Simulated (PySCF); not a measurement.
# One shape, several levels: CH3NO (Nitrosomethane)

Aim: a comparison of 5 runs (HF/def2-SVP, B2PLYP/def2-SVP, PBE0/def2-SVP, B3LYP/6-31+G*, B3LYP/6-311G**) of CH3NO (Nitrosomethane). 

Program for the calculation: PySCF 2.14.0.

**1. The structure to begin with**

The species is CH3NO (6 atoms), typed as a singlet with charge 0. As SMILES, `CN=O`. Geometry: relaxed at GFN2-xTB.

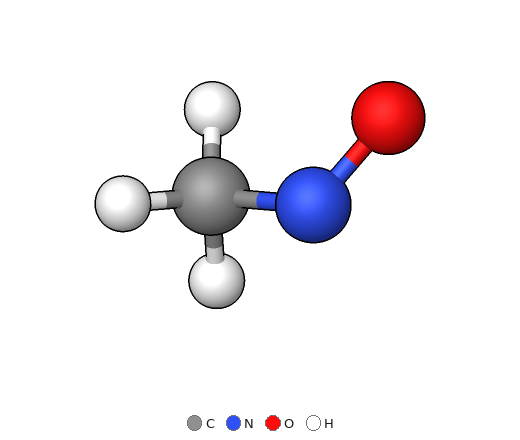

The structure, seen from a chosen angle (carbon grey, nitrogen blue, oxygen red, hydrogen white).

**2. Energy and forces at HF/def2-SVP (run 1)**

File calc.py:

```python
from pyscf import gto, scf

system = gto.M(
    atom='''
C     -0.168550     0.293000    -0.254030
N     -0.089250    -0.906900     0.535100
O      0.956690    -1.125080     1.103810
H     -0.432900    -0.016600    -1.266350
H     -1.013570     0.865160     0.131860
H      0.747570     0.890420    -0.250410
''',
    max_memory=1860,
    charge=0,
    verbose=3,
    basis='def2-svp',
    spin=0,
)

hf = scf.RHF(system)
hf.conv_tol = 1e-10
hf.kernel()
if not hf.converged:
    hf = hf.newton().run(hf.mo_coeff, hf.mo_occ)

etot = hf.e_tot
print('Final energy', etot)
grad = hf.nuc_grad_method().kernel()
dip = hf.dip_moment()
pop, q = hf.mulliken_pop()
```

On the command line:

```
$ OMP_NUM_THREADS=1 python calc.py
```

Standard output:

```text
converged SCF energy = -168.693219643335
Final energy -168.69321964333457
--------------- RHF gradients ---------------
         x                y                z
0 C    -0.0044863201    -0.0070177439     0.0026322237
1 N    -0.0637288229     0.0269272760    -0.0432519892
2 O     0.0685887523    -0.0228757439     0.0426825816
3 H    -0.0008541077    -0.0001745403    -0.0001435821
4 H    -0.0007693413    -0.0002592238    -0.0003046055
5 H     0.0012498397     0.0033999758    -0.0016146286
----------------------------------------------
Dipole moment(X, Y, Z, Debye): -0.97444,  2.11034, -1.73264
 ** Mulliken pop  **
pop of  0 C 1s            1.98914
pop of  0 C 2s            0.87203
pop of  0 C 3s            0.16627
pop of  0 C 2px           0.71696
pop of  0 C 2py           0.65168
pop of  0 C 2pz           0.68430
pop of  0 C 3px           0.32143
pop of  0 C 3py           0.19191
pop of  0 C 3pz           0.27055
pop of  0 C 3dxy          0.01116
pop of  0 C 3dyz          0.01377
pop of  0 C 3dz^2         0.00766
pop of  0 C 3dxz          0.00441
pop of  0 C 3dx2-y2       0.00885
pop of  1 N 1s            1.99119
pop of  1 N 2s            1.08100
pop of  1 N 3s            0.59999
pop of  1 N 2px           0.84751
pop of  1 N 2py           0.77954
pop of  1 N 2pz           0.54836
pop of  1 N 3px           0.33999
pop of  1 N 3py           0.43284
pop of  1 N 3pz           0.30640
pop of  1 N 3dxy          0.01228
pop of  1 N 3dyz          0.01074
pop of  1 N 3dz^2         0.00940
pop of  1 N 3dxz          0.01506
pop of  1 N 3dx2-y2       0.01937
pop of  2 O 1s            1.99158
pop of  2 O 2s            1.10780
pop of  2 O 3s            0.77523
pop of  2 O 2px           0.88057
pop of  2 O 2py           1.06927
pop of  2 O 2pz           0.78577
pop of  2 O 3px           0.44407
pop of  2 O 3py           0.67047
pop of  2 O 3pz           0.53326
pop of  2 O 3dxy          0.00567
pop of  2 O 3dyz          0.00163
pop of  2 O 3dz^2         0.00477
pop of  2 O 3dxz          0.00901
pop of  2 O 3dx2-y2       0.00621
pop of  3 H 1s            0.74918
pop of  3 H 2s            0.15734
pop of  3 H 2px           0.00524
pop of  3 H 2py           0.00410
pop of  3 H 2pz           0.01678
pop of  4 H 1s            0.74926
pop of  4 H 2s            0.15735
pop of  4 H 2px           0.01313
pop of  4 H 2py           0.00717
pop of  4 H 2pz           0.00582
pop of  5 H 1s            0.75047
pop of  5 H 2s            0.17014
pop of  5 H 2px           0.01488
pop of  5 H 2py           0.00702
pop of  5 H 2pz           0.00302
 ** Mulliken atomic charges  **
charge of    0C =      0.08988
charge of    1N =      0.00633
charge of    2O =     -0.28531
charge of    3H =      0.06735
charge of    4H =      0.06727
charge of    5H =      0.05447
```

Run time: 4.5 s. Hardware: 1 thread of Intel Xeon at 2.50GHz (Skylake/Cascade Lake), shared host; peak memory 0.13 GiB.

**3. A single-point energy at B2PLYP/def2-SVP (run 2)**

File run.py:

```python
from pyscf import gto, dft, mp

mol = gto.Mole()
mol.atom = [
    ('C', (-0.168550, 0.293000, -0.254030)),
    ('N', (-0.089250, -0.906900, 0.535100)),
    ('O', (0.956690, -1.125080, 1.103810)),
    ('H', (-0.432900, -0.016600, -1.266350)),
    ('H', (-1.013570, 0.865160, 0.131860)),
    ('H', (0.747570, 0.890420, -0.250410)),
]
mol.max_memory = 1860
mol.basis = 'def2-svp'
mol.verbose = 4
mol.build()

mf = dft.RKS(mol)
mf.xc = '0.53*HF + 0.47*B88, 0.73*LYP'
mf.grids.level = 5
mf.conv_tol = 1e-10
mf.kernel()
if not mf.converged:
    mf = mf.newton().run(mf.mo_coeff, mf.mo_occ)

pt = mp.MP2(mf, frozen=3).run()
e_final = mf.e_tot + 0.27 * pt.e_corr
print('PT2 part  %.8f' % (0.27 * pt.e_corr))
print('E = %.10f Eh' % e_final)
dip = mf.dip_moment()
pop, q = mf.mulliken_pop()
```

On the command line:

```
$ OMP_NUM_THREADS=1 python run.py
```

Standard output:

```text
PySCF version 2.14.0

[... 78 lines left out ...]
converged SCF energy = -169.335190759844
[... 10 lines left out ...]
Dipole moment(X, Y, Z, Debye): -0.86008,  1.96961, -1.59697
[... 25 lines left out ...]
pop of  1 N 3dyz          0.00995
pop of  1 N 3dz^2         0.00867
pop of  1 N 3dxz          0.01369
pop of  1 N 3dx2-y2       0.01777
pop of  2 O 1s            1.99051
pop of  2 O 2s            1.11936
pop of  2 O 3s            0.75836
pop of  2 O 2px           0.89083
pop of  2 O 2py           1.07291
pop of  2 O 2pz           0.79791
pop of  2 O 3px           0.42115
pop of  2 O 3py           0.65238
pop of  2 O 3pz           0.50259
pop of  2 O 3dxy          0.00539
pop of  2 O 3dyz          0.00170
pop of  2 O 3dz^2         0.00435
pop of  2 O 3dxz          0.00804
pop of  2 O 3dx2-y2       0.00574
pop of  3 H 1s            0.74198
pop of  3 H 2s            0.17774
pop of  3 H 2px           0.00563
pop of  3 H 2py           0.00432
pop of  3 H 2pz           0.01484
pop of  4 H 1s            0.74206
pop of  4 H 2s            0.17775
pop of  4 H 2px           0.01193
pop of  4 H 2py           0.00685
pop of  4 H 2pz           0.00600
pop of  5 H 1s            0.74385
pop of  5 H 2s            0.19787
pop of  5 H 2px           0.01334
pop of  5 H 2py           0.00658
pop of  5 H 2pz           0.00345
 ** Mulliken atomic charges  **
charge of    0C =      0.09334
charge of    1N =     -0.00795
charge of    2O =     -0.23120
charge of    3H =      0.05550
charge of    4H =      0.05541
charge of    5H =      0.03490
```

Run time: 17 s. Hardware: 1 thread of Intel Xeon at 2.50GHz (Skylake/Cascade Lake), shared host; peak memory 0.3 GiB.

Runs 3 to 4 aren't shown in full; the table further down has their settings and results.

**4. Energy and forces at B3LYP/6-311G(d,p) (run 5)**

File input.py:

```python
import pyscf.grad
from pyscf import gto, dft

mol = gto.M(
    atom='''
C   -0.168550   0.293000  -0.254030
N   -0.089250  -0.906900   0.535100
O    0.956690  -1.125080   1.103810
H   -0.432900  -0.016600  -1.266350
H   -1.013570   0.865160   0.131860
H    0.747570   0.890420  -0.250410
''',
    basis='6-311g**',
    spin=0,
    max_memory=1860,
    verbose=4,
)

mf = dft.RKS(mol)
mf.xc = 'b3lyp'
mf.conv_tol = 1e-10
mf.grids.level = 5
mf.kernel()
if not mf.converged:
    mf = mf.newton().run(mf.mo_coeff, mf.mo_occ)

e_tot = mf.e_tot
print('E = %.10f Eh' % e_tot)
grad = mf.Gradients().kernel()
dip = mf.dip_moment()
pop, q = mf.mulliken_pop()
```

On the command line:

```
$ OMP_NUM_THREADS=1 python input.py
```

Standard output:

```text
PySCF version 2.14.0

[... 74 lines left out ...]
converged SCF energy = -169.842399300044
[... 14 lines left out ...]
Dipole moment(X, Y, Z, Debye): -0.81711,  1.86770, -1.51506
[... 40 lines left out ...]
pop of  2 O 4s            0.86021
pop of  2 O 2px           0.30326
pop of  2 O 2py           0.37666
pop of  2 O 2pz           0.27452
pop of  2 O 3px           0.62848
pop of  2 O 3py           0.74319
pop of  2 O 3pz           0.57425
pop of  2 O 4px           0.35854
pop of  2 O 4py           0.58520
pop of  2 O 4pz           0.43662
pop of  2 O 3dxy          0.00451
pop of  2 O 3dyz          0.00151
pop of  2 O 3dz^2         0.00341
pop of  2 O 3dxz          0.00666
pop of  2 O 3dx2-y2       0.00489
pop of  3 H 1s            0.27281
pop of  3 H 2s            0.46639
pop of  3 H 3s            0.10170
pop of  3 H 2px           0.00592
pop of  3 H 2py           0.00453
pop of  3 H 2pz           0.01267
pop of  4 H 1s            0.27286
pop of  4 H 2s            0.46641
pop of  4 H 3s            0.10170
pop of  4 H 2px           0.01035
pop of  4 H 2py           0.00690
pop of  4 H 2pz           0.00586
pop of  5 H 1s            0.27576
pop of  5 H 2s            0.45961
pop of  5 H 3s            0.13441
pop of  5 H 2px           0.01137
pop of  5 H 2py           0.00661
pop of  5 H 2pz           0.00415
 ** Mulliken atomic charges  **
charge of    0C =     -0.19791
charge of    1N =      0.02153
charge of    2O =     -0.20360
charge of    3H =      0.13598
charge of    4H =      0.13592
charge of    5H =      0.10809
```

Wall time 32 s (1 thread of Intel Xeon at 2.50GHz (Skylake/Cascade Lake), shared host); peak memory 0.71 GiB.

**5. All runs side by side**

```
run                                level      task  frozen core orbitals  integration grid  energy (Eh)  dipole moment (D)  HOMO energy (eV)  LUMO energy (eV)  wall time
  1                          HF/def2-SVP  gradient                     –                 –  -168.693220               2.90            -11.00              2.86      4.5 s
  2                      B2PLYP/def2-SVP    energy                     3                 5  -169.498123               2.68             -8.15             -0.21       17 s
  3                        PBE0/def2-SVP  gradient                     –                 5  -169.472308               2.59             -6.42             -2.08       22 s
  4  B3LYP/6-31+G* (spherical functions)  gradient                     –                 5  -169.800851               2.73             -6.52             -2.72       25 s
  5                       B3LYP/6-311G**  gradient                     –                 5  -169.842399               2.54             -6.28             -2.45       32 s
```

**6. Summary of results**

| quantity | value |
| --- | --- |
| run 5: total energy | -169.84240 Eh |
| run 5: dipole moment | 2.54 D |
| run 5: HOMO energy | -6.28 eV |
| run 5: LUMO energy | -2.45 eV |
| run 5: HOMO–LUMO gap | 3.83 eV |
| run 5: largest force on an atom | 1.553 eV/Å |

The dipole moment runs from 2.54 D (B3LYP/6-311G**) to 2.90 D (HF/def2-SVP). Basis or surroundings differ between these two runs. The HOMO–LUMO gap runs from 3.81 eV (B3LYP/6-31+G*) to 13.87 eV (HF/def2-SVP). Totals of different functionals can't be ranked against each other. All runs together took 1.7 min, the longest 32 s.
